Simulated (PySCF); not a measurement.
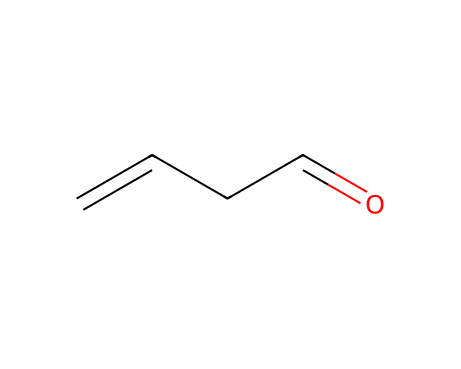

(Drawn from a calculation with PySCF.)

Skeletal drawing of a molecule.

> Transcribe the drawing into SMILES.

C=CCC=O

> What is the molecular formula?

C4H6O.

> An optimisation with PBE0-D3(BJ)/def2-SVP gave a structure of which point group?

C1. Other conformers may differ.

Cost: the PBE0-D3(BJ)/def2-SVP geometry optimisation behind this (11 atoms in its input) took 54 s on one thread (processor not recorded).
